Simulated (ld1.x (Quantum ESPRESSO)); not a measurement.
**A TM potential for iridium, from input to tests**

Aim: build the potential from the settings below, then test how well it stands in for the atom: other configurations, scattering, ghost states and the plane-wave cutoff that it needs.

Program: ld1.x (Quantum ESPRESSO) 7.5. Reference atom: LDA (PW92), scalar-relativistic, spherical and spin-unpolarised. All values are calculated.

## 1. Starting point

The settings as typed:

```
element                 : iridium (Ir, Z = 77)
type                    : norm-conserving Troullier–Martins (Kleinman–Bylander form)
frozen core             : [Xe] 4f14
valence charge          : 9
reference configuration : 5d7 6s2 6p0
partial waves           : 6s (bound): rc 2.30 bohr; 6p (bound, empty): rc 2.90 bohr; 5d (bound): rc 2.00 bohr
local potential         : the d channel
core correction         : Bessel-smoothed model core, default radius (core density twice the valence density)
```

An earlier all-electron run gives the scale for the radii.

All-electron outer shells of the reference configuration (LDA (PW92), scalar-relativistic, ld1.x):

```csv
shell,level (eV),outermost node (bohr),outermost maximum (bohr)
4f,-62.54,–,0.39
5p,-54.92,0.54,1.01
5d,-7.36,0.59,1.31
6s,-6.58,1.17,2.38
6p,-1.35,1.39,3.43
```

## 2. Generating the potential

Ir.in reads:

```
 &input
   title='Ir', zed=77., rel=1, dft='PW', iswitch=3,
   config='[Xe] 4f14 5d7 6s2 6p0',
   nld=3, rlderiv=3.15, eminld=-3.0, emaxld=5.0, deld=0.02
 /
 &inputp
   pseudotype=2, tm=.true., lloc=2,
   nlcc=.true., new_core_ps=.true.,
   file_pseudopw='Ir.UPF', file_wfcaegen='ae.wfc', file_wfcncgen='nc.wfc', file_beta='beta', file_chi='chi'
 /
3
6S  1  0   2.00   0.00  2.30  2.30  0.0
6P  2  1   0.00   0.00  2.90  2.90  0.0
5D  3  2   7.00   0.00  2.00  2.00  0.0
 &test
   configts(1)='5d7 6s2 6p0'
 /
```

Started as:

```sh
$ ld1.x < Ir.in > Ir.out
```

What the program wrote to Ir.out (without the banner and most projector matrices):

```text
     Program LD1 v.7.5
     --------------------------- All-electron run ----------------------------

     Ir
     scalar relativistic calculation

     atomic number is 77.00
     dft =PW   lsd =0 sic =0 latt =0  beta=0.20 tr2=1.0E-14
     Exchange-correlation= PW
                           (   1   4   0   0   0   0   0)
     mesh =1277 r(mesh) = 100.10249 a.u. xmin = -7.00 dx = 0.01250
     1 Ry =  13.60569312 eV, c = 137.03599908

     n l     nl                  e(Ry)          e(Ha)          e(eV)
     1 0     1S 1( 2.00)     -5591.5124     -2795.7562    -76076.4021
     2 0     2S 1( 2.00)      -978.2355      -489.1177    -13309.5718
     2 1     2P 1( 6.00)      -850.1016      -425.0508    -11566.2216
     3 0     3S 1( 2.00)      -228.7718      -114.3859     -3112.5995
     3 1     3P 1( 6.00)      -191.3141       -95.6570     -2602.9609
     4 0     4S 1( 2.00)       -48.7543       -24.3771      -663.3359
     4 1     4P 1( 6.00)       -36.4659       -18.2330      -496.1443
     3 2     3D 1(10.00)      -150.0329       -75.0164     -2041.3010
     5 0     5S 1( 2.00)        -7.2248        -3.6124       -98.2977
     5 1     5P 1( 6.00)        -4.0369        -2.0184       -54.9245
     4 2     4D 1(10.00)       -21.3783       -10.6892      -290.8667
     4 3     4F 1(14.00)        -4.5965        -2.2983       -62.5389
     5 2     5D 1( 7.00)        -0.5406        -0.2703        -7.3556
     6 0     6S 1( 2.00)        -0.4839        -0.2420        -6.5842
     6 1     6P 1( 0.00)        -0.0989        -0.0495        -1.3462

     final scf error:  6.0E-15 reached in  28 iterations

     Etot =  -35634.989436 Ry,  -17817.494718 Ha, -484838.730706 eV

     Ekin =   39618.091542 Ry,   19809.045771 Ha,  539031.595643 eV
     Encl =  -88452.404794 Ry,  -44226.202397 Ha,-1203456.275621 eV
     Eh   =   13871.341209 Ry,    6935.670605 Ha,  188729.211698 eV
     Exc  =    -672.017393 Ry,    -336.008697 Ha,   -9143.262425 eV

     normalization and overlap integrals

     s(1S/1S) =  1.000000  <r> =   0.0174  <r2> =    0.0004  r(max) =   0.0108
     s(2S/2S) =  1.000000  <r> =   0.0736  <r2> =    0.0064  r(max) =   0.0620
     s(2P/2P) =  1.000000  <r> =   0.0663  <r2> =    0.0054  r(max) =   0.0514
     s(3S/3S) =  1.000000  <r> =   0.1906  <r2> =    0.0415  r(max) =   0.1749
     s(3P/3P) =  1.000000  <r> =   0.1914  <r2> =    0.0425  r(max) =   0.1749
     s(4S/4S) =  1.000000  <r> =   0.4236  <r2> =    0.2025  r(max) =   0.3990
     s(4P/4P) =  1.000000  <r> =   0.4508  <r2> =    0.2311  r(max) =   0.4195
     s(3D/3D) =  1.000000  <r> =   0.1733  <r2> =    0.0352  r(max) =   0.1414
     s(5S/5S) =  1.000000  <r> =   0.9766  <r2> =    1.0710  r(max) =   0.8880
     s(5P/5P) =  1.000000  <r> =   1.1329  <r2> =    1.4540  r(max) =   1.0062
     s(4D/4D) =  1.000000  <r> =   0.4787  <r2> =    0.2651  r(max) =   0.4247
     s(4F/4F) =  1.000000  <r> =   0.5352  <r2> =    0.3510  r(max) =   0.3940
     s(5D/5D) =  1.000000  <r> =   1.7208  <r2> =    3.5710  r(max) =   1.3083
     s(6S/6S) =  1.000000  <r> =   2.8821  <r2> =    9.5138  r(max) =   2.3838
     s(6P/6P) =  1.000000  <r> =   4.4705  <r2> =   23.6944  r(max) =   3.4253

     ------------------------ End of All-electron run ------------------------

     --------------------- Generating NC pseudopotential ---------------------

      Generating local pot.: lloc=2, matching radius rcloc =   2.0000

      Computing core charge for nlcc:

       r > 1.20 : true rho core
      Core charge pseudized with two Bessel functions
      Integrated core pseudo-charge :  18.06

      Wfc   6S  rcut= 2.296  Using Troullier-Martins method

      Wfc   6P  rcut= 2.875  Using Troullier-Martins method

     ------------------- End of pseudopotential generation -------------------

     [... the all-electron block is printed once more ...]


     Computing logarithmic derivative in   3.15808
     Computing logarithmic derivative in   3.15808
     Computing the partial wave expansion
     R is outside the sphere for l=    0 j= 0.00
     R is outside the sphere for l=    1 j= 0.00
       no projector for channel:   2

     ---------------------- Testing the pseudopotential ----------------------

     Ir
     scalar relativistic calculation

     atomic number is 77.00   valence charge is  9.00
     dft =PW   lsd =0 sic =0 latt =0  beta=0.20 tr2=1.0E-14
     mesh =1277 r(mesh) = 100.10249 xmin = -7.00 dx = 0.01250

     n l     nl             e AE (Ry)        e PS (Ry)    De AE-PS (Ry)
     3 2     5D   1( 7.00)       -0.54062       -0.54063        0.00000
     1 0     6S   1( 2.00)       -0.48393       -0.48393        0.00000
     2 1     6P   1( 0.00)       -0.09895       -0.09895       -0.00000

     eps = 8.4E-15  iter = 11

     Etot =  -35634.989436 Ry,  -17817.494718 Ha, -484838.730706 eV
     Etotps =   -78.233745 Ry,     -39.116873 Ha,   -1064.424333 eV

     Ekin =      30.833180 Ry,      15.416590 Ha,     419.506788 eV
     Encl =     -99.758312 Ry,     -49.879156 Ha,   -1357.280975 eV
     Ehrt =      37.470380 Ry,      18.735190 Ha,     509.810488 eV
     Ecxc =     -47.885447 Ry,     -23.942723 Ha,    -651.514692 eV
     (Ecc =     -37.151676 Ry,     -18.575838 Ha,    -505.474309 eV)
     Epseu=       1.106453 Ry,       0.553226 Ha,      15.054058 eV

     ---------------------- End of pseudopotential test ----------------------
```

Run time: 1.8 s. Hardware: 1 thread of Neoverse-V2, shared host. This counts the later configuration tests of the new file too.

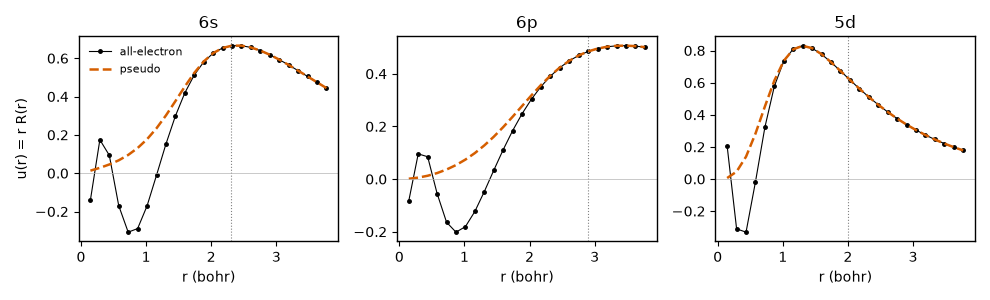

Bound waves of the atom and their pseudo partners (6s, 6p, 5d), with the matching radii dotted. The curves join 26 sampled radii, too few to resolve the innermost nodes.

## 3. Testing the new file in other configurations

Ir.test.in reads:

```
 &input
   title='Ir', zed=77., rel=1, dft='PW', iswitch=2,
   config='[Xe] 4f14 5d7 6s2 6p0'
 /
 &test
   file_pseudo='Ir.UPF', nconf=10,
   configts(1)='5d7 6s2 6p0',
   configts(2)='5d7 6s1 6p0',
   configts(3)='5d7 6s0 6p0',
   configts(4)='5d6 6s0 6p0',
   configts(5)='5d6 6s2 6p1',
   configts(6)='5d6 6s2 6p0',
   configts(7)='5d7.5 6s1.5 6p0',
   configts(8)='5d7 6s1.5 6p0',
   configts(9)='5d7 6s2 6p0', lsdts(9)=1,
   configts(10)='5d7 6s1 6p0', lsdts(10)=1
 /
```

Started as:

```sh
$ ld1.x < Ir.test.in > Ir.test.out
```

Ir.test.out, the pseudopotential blocks, each with the warnings that came before it:

```text
     ---------------------- Testing the pseudopotential ----------------------

     Ir
     scalar relativistic calculation

     atomic number is 77.00   valence charge is  9.00
     dft =PW   lsd =0 sic =0 latt =0  beta=0.20 tr2=1.0E-14
     mesh =1277 r(mesh) = 100.10249 xmin = -7.00 dx = 0.01250

     n l     nl             e AE (Ry)        e PS (Ry)    De AE-PS (Ry)
     3 2     5D   1( 7.00)       -0.54062       -0.54063        0.00000
     1 0     6S   1( 2.00)       -0.48393       -0.48393        0.00000
     2 1     6P   1( 0.00)       -0.09895       -0.09895       -0.00000

     eps = 8.4E-15  iter = 11

     Etot =  -35634.989436 Ry,  -17817.494718 Ha, -484838.730706 eV
     Etotps =   -78.233746 Ry,     -39.116873 Ha,   -1064.424333 eV

     Ekin =      30.833180 Ry,      15.416590 Ha,     419.506787 eV
     Encl =     -99.758312 Ry,     -49.879156 Ha,   -1357.280974 eV
     Ehrt =      37.470380 Ry,      18.735190 Ha,     509.810488 eV
     Ecxc =     -47.885447 Ry,     -23.942723 Ha,    -651.514692 eV
     (Ecc =     -37.151676 Ry,     -18.575838 Ha,    -505.474309 eV)
     Epseu=       1.106453 Ry,       0.553226 Ha,      15.054058 eV

     ---------------------- End of pseudopotential test ----------------------

     Warning: n=2, l=1 expected 0 nodes, found 1
     ---------------------- Testing the pseudopotential ----------------------

     Ir
     [...]
     n l     nl             e AE (Ry)        e PS (Ry)    De AE-PS (Ry)
     3 2     5D   1( 7.00)       -1.14547       -1.14377       -0.00170
     1 0     6S   1( 1.00)       -1.02228       -1.02346        0.00118
     2 1     6P   1( 0.00)       -0.54520       -0.54520        0.00000

     eps = 2.1E-15  iter = 10

     Etot =  -35634.241410 Ry,  -17817.120705 Ha, -484828.553300 eV
     Etotps =   -77.484935 Ry,     -38.742467 Ha,   -1054.236245 eV
     dEtot_ae =       0.748026 Ry
     dEtot_ps =       0.748811 Ry,   Delta E=      -0.000785 Ry

     [...]
     ---------------------- End of pseudopotential test ----------------------

     ---------------------- Testing the pseudopotential ----------------------

     Ir
     [...]
     n l     nl             e AE (Ry)        e PS (Ry)    De AE-PS (Ry)
     3 2     5D   1( 7.00)       -1.81610       -1.81297       -0.00312
     1 0     6S   1( 0.00)       -1.60737       -1.61088        0.00350
     2 1     6P   1( 0.00)       -1.04789       -1.29468        0.24679  !

     eps = 7.4E-16  iter =  8

     Etot =  -35632.930001 Ry,  -17816.465000 Ha, -484810.710660 eV
     Etotps =   -76.170883 Ry,     -38.085442 Ha,   -1036.357664 eV
     dEtot_ae =       2.059435 Ry
     dEtot_ps =       2.062862 Ry,   Delta E=      -0.003427 Ry

     [...]
     ---------------------- End of pseudopotential test ----------------------

     ---------------------- Testing the pseudopotential ----------------------

     Ir
     [...]
     n l     nl             e AE (Ry)        e PS (Ry)    De AE-PS (Ry)
     3 2     5D   1( 6.00)       -2.73352       -2.74037        0.00685  !
     1 0     6S   1( 0.00)       -2.33800       -2.34168        0.00368
     2 1     6P   1( 0.00)       -1.67657       -1.67657        0.00000

     eps = 9.5E-15  iter =  8

     Etot =  -35630.662972 Ry,  -17815.331486 Ha, -484779.866172 eV
     Etotps =   -73.902320 Ry,     -36.951160 Ha,   -1005.492292 eV
     dEtot_ae =       4.326463 Ry
     dEtot_ps =       4.331425 Ry,   Delta E=      -0.004962 Ry

     [...]
     ---------------------- End of pseudopotential test ----------------------

     BEWARE! Errors in PS-KS equations
     Warning: n=1, l=0 expected 0 nodes, found 1
     ---------------------- Testing the pseudopotential ----------------------

     Ir
     [...]
     n l     nl             e AE (Ry)        e PS (Ry)    De AE-PS (Ry)
     3 2     5D   1( 6.00)       -0.80779       -1.31224        0.50445  !
     1 0     6S   1( 2.00)       -0.63456       -1.09688        0.46233  !
     2 1     6P   1( 1.00)       -0.18911       -0.18911        0.00000

     eps = 9.2E-15  iter = 33

     Etot =  -35634.460821 Ry,  -17817.230410 Ha, -484831.538532 eV
     Etotps =   -77.507384 Ry,     -38.753692 Ha,   -1054.541679 eV
     dEtot_ae =       0.528615 Ry
     dEtot_ps =       0.726362 Ry,   Delta E=      -0.197747 Ry

     [...]
     ---------------------- End of pseudopotential test ----------------------

     ---------------------- Testing the pseudopotential ----------------------

     Ir
     [...]
     n l     nl             e AE (Ry)        e PS (Ry)    De AE-PS (Ry)
     3 2     5D   1( 6.00)       -1.30513       -1.31224        0.00711  !
     1 0     6S   1( 2.00)       -1.09841       -1.09688       -0.00153
     2 1     6P   1( 0.00)       -0.59116       -0.59116        0.00000

     eps = 1.5E-15  iter =  9

     Etot =  -35634.077034 Ry,  -17817.038517 Ha, -484826.316852 eV
     Etotps =   -77.318274 Ry,     -38.659137 Ha,   -1051.968704 eV
     dEtot_ae =       0.912401 Ry
     dEtot_ps =       0.915472 Ry,   Delta E=      -0.003070 Ry

     [...]
     ---------------------- End of pseudopotential test ----------------------

     ---------------------- Testing the pseudopotential ----------------------

     Ir
     [...]
     n l     nl             e AE (Ry)        e PS (Ry)    De AE-PS (Ry)
     3 2     5D   1( 7.50)       -0.47575       -0.47359       -0.00215
     1 0     6S   1( 1.50)       -0.45572       -0.45708        0.00136
     2 1     6P   1( 0.00)       -0.08716       -0.08808        0.00092

     eps = 1.0E-14  iter = 11

     Etot =  -35635.008624 Ry,  -17817.504312 Ha, -484838.991780 eV
     Etotps =   -78.251889 Ry,     -39.125945 Ha,   -1064.671190 eV
     dEtot_ae =      -0.019189 Ry
     dEtot_ps =      -0.018144 Ry,   Delta E=      -0.001045 Ry

     [...]
     ---------------------- End of pseudopotential test ----------------------

     ---------------------- Testing the pseudopotential ----------------------

     Ir
     [...]
     n l     nl             e AE (Ry)        e PS (Ry)    De AE-PS (Ry)
     3 2     5D   1( 7.00)       -0.83358       -0.83273       -0.00085
     1 0     6S   1( 1.50)       -0.74588       -0.74638        0.00049
     2 1     6P   1( 0.00)       -0.31232       -0.31257        0.00025

     eps = 2.0E-15  iter = 10

     Etot =  -35634.682758 Ry,  -17817.341379 Ha, -484834.558134 eV
     Etotps =   -77.926845 Ry,     -38.963422 Ha,   -1060.248736 eV
     dEtot_ae =       0.306678 Ry
     dEtot_ps =       0.306901 Ry,   Delta E=      -0.000222 Ry

     [...]
     ---------------------- End of pseudopotential test ----------------------

     ---------------------- Testing the pseudopotential ----------------------

     Ir
     [...]
     n l     nl             e AE (Ry)        e PS (Ry)    De AE-PS (Ry)
     3 2     5D   1( 5.00)       -0.59224       -0.59252        0.00028
     1 0     6S   1( 1.00)       -0.51131       -0.51324        0.00193
     2 1     6P   1( 0.00)       -0.10905       -0.10979        0.00073
     3 2     5D   2( 2.00)       -0.47341       -0.47305       -0.00036
     1 0     6S   2( 1.00)       -0.45033       -0.44858       -0.00175
     2 1     6P   2( 0.00)       -0.08802       -0.08746       -0.00056

     eps = 6.5E-15  iter = 11

     Etot =  -35635.078269 Ry,  -17817.539134 Ha, -484839.939341 eV
     Etotps =   -78.323104 Ry,     -39.161552 Ha,   -1065.640112 eV
     dEtot_ae =      -0.088833 Ry
     dEtot_ps =      -0.089358 Ry,   Delta E=       0.000525 Ry

     [...]
     ---------------------- End of pseudopotential test ----------------------

     ---------------------- Testing the pseudopotential ----------------------

     Ir
     [...]
     n l     nl             e AE (Ry)        e PS (Ry)    De AE-PS (Ry)
     3 2     5D   1( 5.00)       -1.20432       -1.20308       -0.00123
     1 0     6S   1( 1.00)       -1.07027       -1.07327        0.00301
     2 1     6P   1( 0.00)       -0.57614       -0.57614        0.00000
     3 2     5D   2( 2.00)       -1.05504       -1.05170       -0.00334
     1 0     6S   2( 0.00)       -0.94590       -0.94429       -0.00161
     2 1     6P   2( 0.00)       -0.49418       -0.50827        0.01408  !

     eps = 1.4E-15  iter = 16

     Etot =  -35634.382987 Ry,  -17817.191494 Ha, -484830.479550 eV
     Etotps =   -77.629351 Ry,     -38.814675 Ha,   -1056.201125 eV
     dEtot_ae =       0.606449 Ry
     dEtot_ps =       0.604395 Ry,   Delta E=       0.002054 Ry

     [...]
     ---------------------- End of pseudopotential test ----------------------
```

1 test gave no usable energy difference (5d6 6s2 6p1).

Energies count from the reference configuration 5d7 6s2 6p0; the error is all-electron less pseudo. Spin-polarised rows fill open shells by Hund's rule and count from the unpolarised reference. A star marks tests that logged a warning.

```csv
valence configuration,charge,ΔE all-electron (eV),error AE − PS (meV)
5d7 6s1 6p0 *,+1,10.177,-11
5d7 6s0 6p0,+2,28.020,-47
5d6 6s0 6p0,+3,58.865,-68
5d6 6s2 6p0,+1,12.414,-42
5d7.5 6s1.5 6p0,0,-0.261,-14
5d7 6s1.5 6p0,+0.5,4.173,-3.0
5d7 6s2 6p0 (spin-polarised),0,-1.209,+7.1
5d7 6s1 6p0 (spin-polarised),+1,8.251,+28
```

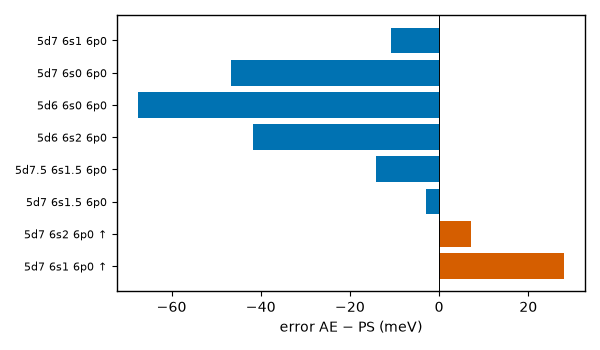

Error of the potential in each test configuration; ↑ marks spin-polarised tests.

## 4. Logarithmic derivatives

Taken from the files of the generation run. The phase is arctan(r·u′/u) with u = r·R, unwrapped, with energies in Ry. A pole is an energy at which the radial function vanishes at the test radius. The pseudo phase is shifted by a multiple of π to meet the all-electron one at the reference energy. Levels narrower than the energy grid can be missing from the poles. The last column is the largest difference on the grid between −1 and +1 Ry.

```tsv
channel	radius (bohr)	reference (Ry)	poles AE	poles PS	window around the reference with phases within 0.05 rad (Ry)	largest difference near zero (rad)
s	3.16	-0.48	0.43	0.42, 4.97	below 2.0	0.005
p	3.16	-0.10	1.62	-0.82, 1.64	-0.7 to 3.5	2.766
d	3.16	-0.54	-0.39, 3.72	-0.39, 3.69	the whole range	0.002
```

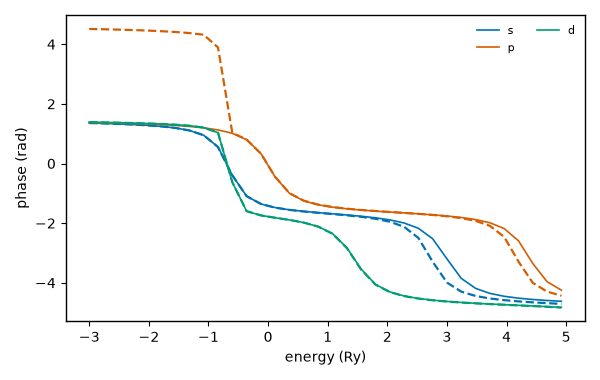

Phases by channel: all-electron solid, pseudo dashed.

## 5. Cutoff and ghost test in a Bessel basis

A separate test, outside the generator: the pseudo-atom's Hamiltonian at the reference potential is diagonalised in spherical Bessel functions j_l(qr) that vanish at 20 bohr, with q² up to the cutoff.

All-electron valence levels (Ry): 6s -0.4839, 6p -0.0989, 5d -0.5406. The lowest levels of each channel (Ry) by cutoff; the last column sums, over occupied levels, occupation times the distance from the level at 400 Ry. A positive value at high cutoff is not a bound level.

| cutoff (Ry) | s #1 | s #2 | p #1 | p #2 | d #1 | f #1 | Σ f·Δε (mRy) |
| --- | --- | --- | --- | --- | --- | --- | --- |
| 8 | -1.6635 | -0.4770 | -0.0987 | 0.0528 | -0.0454 | 0.1149 | 3480.7 |
| 12 | -3.3214 | -0.4796 | -0.0990 | 0.0528 | -0.2273 | 0.1149 | 2201.9 |
| 15 | -3.8573 | -0.4814 | -0.1265 | -0.0984 | -0.3184 | 0.1149 | 1560.5 |
| 21 | -4.4559 | -0.4837 | -0.6031 | -0.0989 | -0.4748 | 0.1149 | 461.1 |
| 30 | -4.5508 | -0.4838 | -0.8035 | -0.0989 | -0.5300 | 0.1149 | 75.0 |
| 40 | -4.5544 | -0.4839 | -0.8235 | -0.0989 | -0.5403 | 0.1149 | 2.6 |
| 45 | -4.5546 | -0.4839 | -0.8243 | -0.0989 | -0.5405 | 0.1149 | 0.9 |
| 55 | -4.5553 | -0.4839 | -0.8244 | -0.0989 | -0.5405 | 0.1149 | 0.6 |
| 400 | -4.5557 | -0.4839 | -0.8249 | -0.0989 | -0.5406 | 0.1149 | 0.0 |

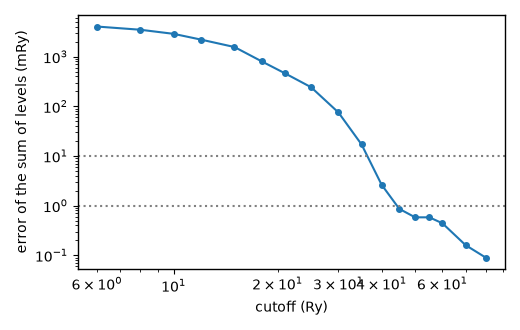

Occupation-weighted error of the valence levels against the cutoff; the dotted lines mark 10 and 1 mRy.

The sum stays within 10 mRy from 40 Ry and within 1 mRy from 45 Ry. The sum leaves out empty levels, which can need more. Ghost test: ghost states, bound below the all-electron valence or empty levels of the same l: s at -62.0 eV, p at -11.2 eV.

## 6. Summary of results

| quantity | value |
| --- | --- |
| cutoffs for 10 and 1 mRy, occupied levels | 40 Ry and 45 Ry |
| bound ghosts | s at -61.98 eV, p at -11.22 eV |
| largest test error (AE − PS), unpolarised tests | -68 meV, for 5d6 6s0 6p0 (1 test unsolved) |
| largest phase difference near zero energy, channels read | 2.766 rad |

What this shows: A bound ghost (s, p) makes it unfit for use: electrons can fall into a state that the atom doesn't have. The worst unpolarised test, 5d6 6s0 6p0, is off by 68 meV on 58.9 eV; by total energies transferability rates as fair where solved. That test lies far up in energy; among those under 40 eV, nearer to bonding, the largest error is 47 meV. Of the tests 1 gave no usable energy difference, which is a warning in itself. By its cutoff, 40 Ry for the looser tolerance, it is of middling hardness. The slowest occupied level is 5d: taken alone it needs 40 Ry to come within 1 mRy, against 18 Ry for 6s. Near zero energy the largest phase difference among the channels read is 2.77 rad, in the p channel. The pseudo curves have a pole with no partner nearby in the atom's: p at -0.82 Ry. All of this concerns the isolated atom, not yet a solid.
